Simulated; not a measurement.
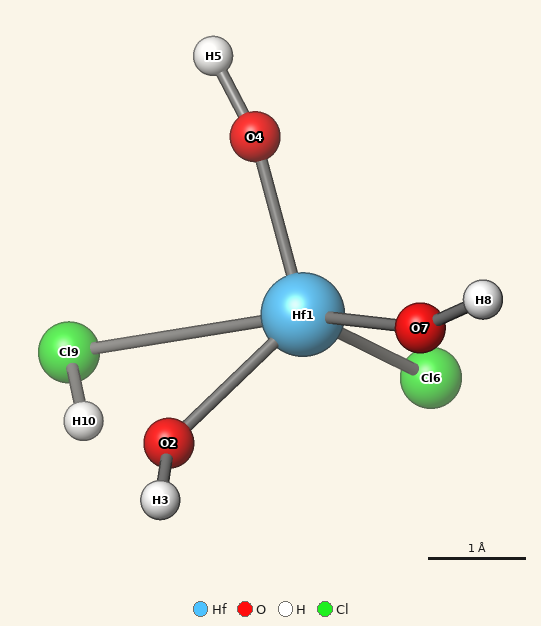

Figure 1. The starting structure (ball-and-stick view, seen at a tilt; atoms are numbered from 1 in the order of the input). Sticks mark near contacts.

**Molecular dynamics, with input and output: HfH4Cl2O3 (part 1 of 3)**

System: HfH4Cl2O3.
Method: RKS PBE0/def2-SVP.

It belongs to a series of runs on one base structure; here: dynamics from the highest image of the converged band. Figures and captions count atoms from 1; the log counts them from 0 in places.

The input:
```yaml
crystal:
  periodic: [false, false, false]
  atoms:
    - { symbol: Hf, position_ang: [-0.098657, 0.040383, 0.103458] }
    - { symbol: O, position_ang: [-0.212712, 0.272626, 2.115539] }
    - { symbol: H, position_ang: [-0.65478, -0.187558, 2.834376] }
    - { symbol: O, position_ang: [1.599449, -0.427665, -0.637498] }
    - { symbol: H, position_ang: [2.522666, -0.471098, -0.879277] }
    - { symbol: Cl, position_ang: [-1.310063, 1.605387, -1.216113] }
    - { symbol: O, position_ang: [-1.140609, -1.552126, -0.059077] }
    - { symbol: H, position_ang: [-1.411861, -2.395482, -0.419392] }
    - { symbol: Cl, position_ang: [1.37781, 2.340255, 1.318292] }
    - { symbol: H, position_ang: [0.649956, 1.479176, 2.114394] }
basis:
  gaussian: { orbitals: def2-SVP }
hamiltonian:
  xc: pbe0
md:
  timestep: 0.5
  n_steps: 200
  ensemble: nve
  temperature: 300.0
  initial_velocities: maxwell_boltzmann
  seed: 7337
```

Launched with:
```bash
dft run input.yaml --threads 4 --pin off --max-ram 5120MiB --backend cpu --events-out ev --progress --plain --runs-dir out
```

The program's output:
```
Engine: dft, aarch64-unknown-linux-gnu
Functional definition: PBE0
  parameter a = 0.25
  parameter kappa = 0.804
  parameter beta = 0.06672455060314922
  exchange = (1 - a)*pbe_x(kappa = kappa, mu = beta*pi^2/3) + a*exact_x
  correlation = pbe_c(beta = beta)
1324 factors; integrals over basis functions are off by at most 2.3e-4 eV
mean field evaluation 1: about -32525.6646 eV, gradient 8.5e1 eV
mean field evaluation 2: about -32478.1856 eV, gradient 1.8e2 eV
mean field evaluation 4: about -32538.3050 eV, gradient 8.5e0 eV
mean field evaluation 8: about -32538.4945 eV, gradient 4.6e-1 eV
mean field evaluation 16: about -32538.4951 eV, gradient 6.3e-5 eV
mean field -32538.49511707 eV, -1195.7676401681 hartree, gradient 6.1e-5 eV, S^2 0.000000; 0 other end points of the search recorded, 0 dependent functions left out
the calculation of the forces begins
reference -32538.49518016 eV, -1195.7676424867 hartree; 37, 37 occupied and 93, 93 virtual orbitals, 1324 factors
md step     0: t =     0.00 fs  T =   300.0 K  F+E_penalty+E_count = -32538.49511707 eV  E_kin = 0.310224 eV  conserved = -32538.18489307 eV  (28 SCF iters)
these checks for a lower state are left out or cut short: starts, cluster_reference, orbital_swaps, neighbouring_geometries, increment
1324 factors; integrals over basis functions are off by at most 2.2e-4 eV
mean field -32538.49186582 eV, -1195.7675206870 hartree, gradient 1.6e-5 eV, S^2 0.000000; 0 other end points of the search recorded, 0 dependent functions left out
the calculation of the forces begins
reference -32538.49192890 eV, -1195.7675230050 hartree; 37, 37 occupied and 93, 93 virtual orbitals, 1324 factors
md step     1: t =     0.50 fs  T =   296.9 K  F+E_penalty+E_count = -32538.49186582 eV  E_kin = 0.307060 eV  conserved = -32538.18480577 eV  (32 SCF iters)
[... from here on the SCF iterations and repeated set-up lines of each step are left out, up to the last step ...]
md step     2: t =     1.00 fs  T =   289.2 K  F+E_penalty+E_count = -32538.48357819 eV  E_kin = 0.299019 eV  conserved = -32538.18455910 eV  (32 SCF iters)
md step     3: t =     1.50 fs  T =   280.2 K  F+E_penalty+E_count = -32538.47406572 eV  E_kin = 0.289775 eV  conserved = -32538.18429110 eV  (32 SCF iters)
md step     4: t =     2.00 fs  T =   273.9 K  F+E_penalty+E_count = -32538.46741625 eV  E_kin = 0.283245 eV  conserved = -32538.18417162 eV  (33 SCF iters)
md step     5: t =     2.50 fs  T =   271.9 K  F+E_penalty+E_count = -32538.46545257 eV  E_kin = 0.281181 eV  conserved = -32538.18427146 eV  (33 SCF iters)
md step     6: t =     3.00 fs  T =   272.9 K  F+E_penalty+E_count = -32538.46667879 eV  E_kin = 0.282174 eV  conserved = -32538.18450509 eV  (33 SCF iters)
md step     7: t =     3.50 fs  T =   273.5 K  F+E_penalty+E_count = -32538.46754302 eV  E_kin = 0.282837 eV  conserved = -32538.18470634 eV  (33 SCF iters)
md step     8: t =     4.00 fs  T =   270.9 K  F+E_penalty+E_count = -32538.46492933 eV  E_kin = 0.280174 eV  conserved = -32538.18475546 eV  (33 SCF iters)
md step     9: t =     4.50 fs  T =   264.4 K  F+E_penalty+E_count = -32538.45801375 eV  E_kin = 0.273372 eV  conserved = -32538.18464204 eV  (33 SCF iters)
md step    10: t =     5.00 fs  T =   255.3 K  F+E_penalty+E_count = -32538.44848984 eV  E_kin = 0.264048 eV  conserved = -32538.18444170 eV  (33 SCF iters)
md step    11: t =     5.50 fs  T =   246.8 K  F+E_penalty+E_count = -32538.43944254 eV  E_kin = 0.255185 eV  conserved = -32538.18425758 eV  (33 SCF iters)
md step    12: t =     6.00 fs  T =   241.3 K  F+E_penalty+E_count = -32538.43373791 eV  E_kin = 0.249565 eV  conserved = -32538.18417283 eV  (33 SCF iters)
md step    13: t =     6.50 fs  T =   240.3 K  F+E_penalty+E_count = -32538.43269499 eV  E_kin = 0.248470 eV  conserved = -32538.18422505 eV  (33 SCF iters)
md step    14: t =     7.00 fs  T =   242.8 K  F+E_penalty+E_count = -32538.43548161 eV  E_kin = 0.251085 eV  conserved = -32538.18439617 eV  (33 SCF iters)
md step    15: t =     7.50 fs  T =   246.4 K  F+E_penalty+E_count = -32538.43940698 eV  E_kin = 0.254791 eV  conserved = -32538.18461555 eV  (33 SCF iters)
md step    16: t =     8.00 fs  T =   247.8 K  F+E_penalty+E_count = -32538.44105765 eV  E_kin = 0.256279 eV  conserved = -32538.18477831 eV  (32 SCF iters)
md step    17: t =     8.50 fs  T =   244.8 K  F+E_penalty+E_count = -32538.43794697 eV  E_kin = 0.253159 eV  conserved = -32538.18478769 eV  (29 SCF iters)
md step    18: t =     9.00 fs  T =   237.3 K  F+E_penalty+E_count = -32538.42998341 eV  E_kin = 0.245366 eV  conserved = -32538.18461726 eV  (33 SCF iters)
md step    19: t =     9.50 fs  T =   227.7 K  F+E_penalty+E_count = -32538.41982033 eV  E_kin = 0.235468 eV  conserved = -32538.18435255 eV  (33 SCF iters)
md step    20: t =    10.00 fs  T =   219.8 K  F+E_penalty+E_count = -32538.41150156 eV  E_kin = 0.227342 eV  conserved = -32538.18415938 eV  (33 SCF iters)
md step    21: t =    10.50 fs  T =   216.4 K  F+E_penalty+E_count = -32538.40795133 eV  E_kin = 0.223784 eV  conserved = -32538.18416779 eV  (33 SCF iters)
md step    22: t =    11.00 fs  T =   217.3 K  F+E_penalty+E_count = -32538.40903442 eV  E_kin = 0.224668 eV  conserved = -32538.18436667 eV  (33 SCF iters)
md step    23: t =    11.50 fs  T =   219.6 K  F+E_penalty+E_count = -32538.41172106 eV  E_kin = 0.227107 eV  conserved = -32538.18461429 eV  (33 SCF iters)
md step    24: t =    12.00 fs  T =   219.9 K  F+E_penalty+E_count = -32538.41219252 eV  E_kin = 0.227438 eV  conserved = -32538.18475495 eV  (34 SCF iters)
md step    25: t =    12.50 fs  T =   216.1 K  F+E_penalty+E_count = -32538.40820786 eV  E_kin = 0.223486 eV  conserved = -32538.18472215 eV  (34 SCF iters)
md step    26: t =    13.00 fs  T =   208.5 K  F+E_penalty+E_count = -32538.40018564 eV  E_kin = 0.215633 eV  conserved = -32538.18455275 eV  (33 SCF iters)
md step    27: t =    13.50 fs  T =   199.6 K  F+E_penalty+E_count = -32538.39069462 eV  E_kin = 0.206353 eV  conserved = -32538.18434163 eV  (34 SCF iters)
md step    28: t =    14.00 fs  T =   192.3 K  F+E_penalty+E_count = -32538.38300556 eV  E_kin = 0.198820 eV  conserved = -32538.18418549 eV  (34 SCF iters)
md step    29: t =    14.50 fs  T =   189.0 K  F+E_penalty+E_count = -32538.37955624 eV  E_kin = 0.195407 eV  conserved = -32538.18414915 eV  (34 SCF iters)
md step    30: t =    15.00 fs  T =   190.2 K  F+E_penalty+E_count = -32538.38091485 eV  E_kin = 0.196668 eV  conserved = -32538.18424734 eV  (34 SCF iters)
md step    31: t =    15.50 fs  T =   194.5 K  F+E_penalty+E_count = -32538.38554445 eV  E_kin = 0.201104 eV  conserved = -32538.18444012 eV  (33 SCF iters)
md step    32: t =    16.00 fs  T =   199.0 K  F+E_penalty+E_count = -32538.39044837 eV  E_kin = 0.205807 eV  conserved = -32538.18464139 eV  (34 SCF iters)
md step    33: t =    16.50 fs  T =   201.0 K  F+E_penalty+E_count = -32538.39254658 eV  E_kin = 0.207801 eV  conserved = -32538.18474528 eV  (34 SCF iters)
md step    34: t =    17.00 fs  T =   198.9 K  F+E_penalty+E_count = -32538.39031410 eV  E_kin = 0.205635 eV  conserved = -32538.18467917 eV  (34 SCF iters)
md step    35: t =    17.50 fs  T =   193.8 K  F+E_penalty+E_count = -32538.38485188 eV  E_kin = 0.200389 eV  conserved = -32538.18446259 eV  (30 SCF iters)
md step    36: t =    18.00 fs  T =   188.9 K  F+E_penalty+E_count = -32538.37952436 eV  E_kin = 0.195302 eV  conserved = -32538.18422227 eV  (34 SCF iters)
md step    37: t =    18.50 fs  T =   187.5 K  F+E_penalty+E_count = -32538.37800301 eV  E_kin = 0.193882 eV  conserved = -32538.18412070 eV  (34 SCF iters)
md step    38: t =    19.00 fs  T =   191.1 K  F+E_penalty+E_count = -32538.38183105 eV  E_kin = 0.197600 eV  conserved = -32538.18423128 eV  (34 SCF iters)
md step    39: t =    19.50 fs  T =   198.1 K  F+E_penalty+E_count = -32538.38932580 eV  E_kin = 0.204847 eV  conserved = -32538.18447877 eV  (33 SCF iters)
md step    40: t =    20.00 fs  T =   205.0 K  F+E_penalty+E_count = -32538.39669143 eV  E_kin = 0.211987 eV  conserved = -32538.18470417 eV  (33 SCF iters)
md step    41: t =    20.50 fs  T =   208.5 K  F+E_penalty+E_count = -32538.40040720 eV  E_kin = 0.215622 eV  conserved = -32538.18478528 eV  (33 SCF iters)
md step    42: t =    21.00 fs  T =   207.4 K  F+E_penalty+E_count = -32538.39912308 eV  E_kin = 0.214421 eV  conserved = -32538.18470186 eV  (33 SCF iters)
md step    43: t =    21.50 fs  T =   202.6 K  F+E_penalty+E_count = -32538.39403954 eV  E_kin = 0.209521 eV  conserved = -32538.18451881 eV  (33 SCF iters)
md step    44: t =    22.00 fs  T =   196.9 K  F+E_penalty+E_count = -32538.38795246 eV  E_kin = 0.203620 eV  conserved = -32538.18433264 eV  (33 SCF iters)
md step    45: t =    22.50 fs  T =   192.9 K  F+E_penalty+E_count = -32538.38374974 eV  E_kin = 0.199523 eV  conserved = -32538.18422697 eV  (33 SCF iters)
md step    46: t =    23.00 fs  T =   192.3 K  F+E_penalty+E_count = -32538.38308206 eV  E_kin = 0.198836 eV  conserved = -32538.18424624 eV  (32 SCF iters)
md step    47: t =    23.50 fs  T =   194.6 K  F+E_penalty+E_count = -32538.38564899 eV  E_kin = 0.201264 eV  conserved = -32538.18438476 eV  (32 SCF iters)
md step    48: t =    24.00 fs  T =   198.0 K  F+E_penalty+E_count = -32538.38929767 eV  E_kin = 0.204713 eV  conserved = -32538.18458481 eV  (32 SCF iters)
md step    49: t =    24.50 fs  T =   199.4 K  F+E_penalty+E_count = -32538.39094772 eV  E_kin = 0.206197 eV  conserved = -32538.18475071 eV  (33 SCF iters)
md step    50: t =    25.00 fs  T =   196.6 K  F+E_penalty+E_count = -32538.38809925 eV  E_kin = 0.203314 eV  conserved = -32538.18478487 eV  (33 SCF iters)
md step    51: t =    25.50 fs  T =   189.2 K  F+E_penalty+E_count = -32538.38032814 eV  E_kin = 0.195684 eV  conserved = -32538.18464453 eV  (33 SCF iters)
md step    52: t =    26.00 fs  T =   179.4 K  F+E_penalty+E_count = -32538.36988554 eV  E_kin = 0.185495 eV  conserved = -32538.18439024 eV  (33 SCF iters)
md step    53: t =    26.50 fs  T =   170.7 K  F+E_penalty+E_count = -32538.36071220 eV  E_kin = 0.176540 eV  conserved = -32538.18417239 eV  (33 SCF iters)
md step    54: t =    27.00 fs  T =   166.3 K  F+E_penalty+E_count = -32538.35614512 eV  E_kin = 0.172013 eV  conserved = -32538.18413253 eV  (29 SCF iters)
md step    55: t =    27.50 fs  T =   166.8 K  F+E_penalty+E_count = -32538.35680043 eV  E_kin = 0.172509 eV  conserved = -32538.18429146 eV  (33 SCF iters)
md step    56: t =    28.00 fs  T =   169.9 K  F+E_penalty+E_count = -32538.36025816 eV  E_kin = 0.175724 eV  conserved = -32538.18453453 eV  (33 SCF iters)
md step    57: t =    28.50 fs  T =   172.2 K  F+E_penalty+E_count = -32538.36276698 eV  E_kin = 0.178060 eV  conserved = -32538.18470732 eV  (33 SCF iters)
md step    58: t =    29.00 fs  T =   171.0 K  F+E_penalty+E_count = -32538.36158508 eV  E_kin = 0.176862 eV  conserved = -32538.18472338 eV  (33 SCF iters)
md step    59: t =    29.50 fs  T =   166.1 K  F+E_penalty+E_count = -32538.35635559 eV  E_kin = 0.171759 eV  conserved = -32538.18459616 eV  (33 SCF iters)
md step    60: t =    30.00 fs  T =   159.1 K  F+E_penalty+E_count = -32538.34896127 eV  E_kin = 0.164556 eV  conserved = -32538.18440535 eV  (33 SCF iters)
md step    61: t =    30.50 fs  T =   152.9 K  F+E_penalty+E_count = -32538.34232384 eV  E_kin = 0.158080 eV  conserved = -32538.18424406 eV  (33 SCF iters)
md step    62: t =    31.00 fs  T =   149.7 K  F+E_penalty+E_count = -32538.33894210 eV  E_kin = 0.154760 eV  conserved = -32538.18418204 eV  (33 SCF iters)
md step    63: t =    31.50 fs  T =   150.4 K  F+E_penalty+E_count = -32538.33977393 eV  E_kin = 0.155527 eV  conserved = -32538.18424682 eV  (33 SCF iters)
md step    64: t =    32.00 fs  T =   154.1 K  F+E_penalty+E_count = -32538.34379491 eV  E_kin = 0.159379 eV  conserved = -32538.18441597 eV  (33 SCF iters)
md step    65: t =    32.50 fs  T =   158.4 K  F+E_penalty+E_count = -32538.34836784 eV  E_kin = 0.163749 eV  conserved = -32538.18461898 eV  (33 SCF iters)
md step    66: t =    33.00 fs  T =   160.2 K  F+E_penalty+E_count = -32538.35037274 eV  E_kin = 0.165617 eV  conserved = -32538.18475596 eV  (33 SCF iters)
md step    67: t =    33.50 fs  T =   157.7 K  F+E_penalty+E_count = -32538.34776628 eV  E_kin = 0.163025 eV  conserved = -32538.18474092 eV  (33 SCF iters)
md step    68: t =    34.00 fs  T =   151.2 K  F+E_penalty+E_count = -32538.34087489 eV  E_kin = 0.156315 eV  conserved = -32538.18455962 eV  (33 SCF iters)
md step    69: t =    34.50 fs  T =   143.4 K  F+E_penalty+E_count = -32538.33254352 eV  E_kin = 0.148238 eV  conserved = -32538.18430577 eV  (33 SCF iters)
md step    70: t =    35.00 fs  T =   137.8 K  F+E_penalty+E_count = -32538.32667551 eV  E_kin = 0.142539 eV  conserved = -32538.18413657 eV  (33 SCF iters)
md step    71: t =    35.50 fs  T =   137.0 K  F+E_penalty+E_count = -32538.32584911 eV  E_kin = 0.141687 eV  conserved = -32538.18416248 eV  (33 SCF iters)
md step    72: t =    36.00 fs  T =   140.5 K  F+E_penalty+E_count = -32538.32966920 eV  E_kin = 0.145311 eV  conserved = -32538.18435770 eV  (29 SCF iters)
md step    73: t =    36.50 fs  T =   145.6 K  F+E_penalty+E_count = -32538.33514761 eV  E_kin = 0.150563 eV  conserved = -32538.18458446 eV  (34 SCF iters)
md step    74: t =    37.00 fs  T =   149.0 K  F+E_penalty+E_count = -32538.33876066 eV  E_kin = 0.154057 eV  conserved = -32538.18470413 eV  (34 SCF iters)
md step    75: t =    37.50 fs  T =   148.8 K  F+E_penalty+E_count = -32538.33857495 eV  E_kin = 0.153911 eV  conserved = -32538.18466369 eV  (34 SCF iters)
md step    76: t =    38.00 fs  T =   145.6 K  F+E_penalty+E_count = -32538.33511696 eV  E_kin = 0.150613 eV  conserved = -32538.18450392 eV  (34 SCF iters)
md step    77: t =    38.50 fs  T =   141.7 K  F+E_penalty+E_count = -32538.33080615 eV  E_kin = 0.146492 eV  conserved = -32538.18431386 eV  (34 SCF iters)
md step    78: t =    39.00 fs  T =   139.7 K  F+E_penalty+E_count = -32538.32859488 eV  E_kin = 0.144413 eV  conserved = -32538.18418156 eV  (34 SCF iters)
md step    79: t =    39.50 fs  T =   141.6 K  F+E_penalty+E_count = -32538.33057046 eV  E_kin = 0.146405 eV  conserved = -32538.18416543 eV  (34 SCF iters)
md step    80: t =    40.00 fs  T =   147.7 K  F+E_penalty+E_count = -32538.33701925 eV  E_kin = 0.152740 eV  conserved = -32538.18427951 eV  (34 SCF iters)
md step    81: t =    40.50 fs  T =   156.4 K  F+E_penalty+E_count = -32538.34621024 eV  E_kin = 0.161722 eV  conserved = -32538.18448778 eV  (34 SCF iters)
md step    82: t =    41.00 fs  T =   164.7 K  F+E_penalty+E_count = -32538.35498628 eV  E_kin = 0.170277 eV  conserved = -32538.18470891 eV  (34 SCF iters)
md step    83: t =    41.50 fs  T =   169.4 K  F+E_penalty+E_count = -32538.36006215 eV  E_kin = 0.175223 eV  conserved = -32538.18483936 eV  (34 SCF iters)
md step    84: t =    42.00 fs  T =   169.1 K  F+E_penalty+E_count = -32538.35962470 eV  E_kin = 0.174821 eV  conserved = -32538.18480340 eV  (34 SCF iters)
md step    85: t =    42.50 fs  T =   164.3 K  F+E_penalty+E_count = -32538.35446228 eV  E_kin = 0.169855 eV  conserved = -32538.18460749 eV  (34 SCF iters)
md step    86: t =    43.00 fs  T =   158.0 K  F+E_penalty+E_count = -32538.34778997 eV  E_kin = 0.163429 eV  conserved = -32538.18436103 eV  (34 SCF iters)
md step    87: t =    43.50 fs  T =   154.1 K  F+E_penalty+E_count = -32538.34354097 eV  E_kin = 0.159326 eV  conserved = -32538.18421494 eV  (34 SCF iters)
md step    88: t =    44.00 fs  T =   154.6 K  F+E_penalty+E_count = -32538.34408324 eV  E_kin = 0.159834 eV  conserved = -32538.18424937 eV  (34 SCF iters)
```

Run time: a run of the PBE0/def2-SVP dynamics calculation behind this (10 atoms in its input) took 11 min (wall time) on 4 threads of Arm Neoverse V1, with a peak memory of 0.35 GiB. The host was shared, so the time is rough. The program was a development build.
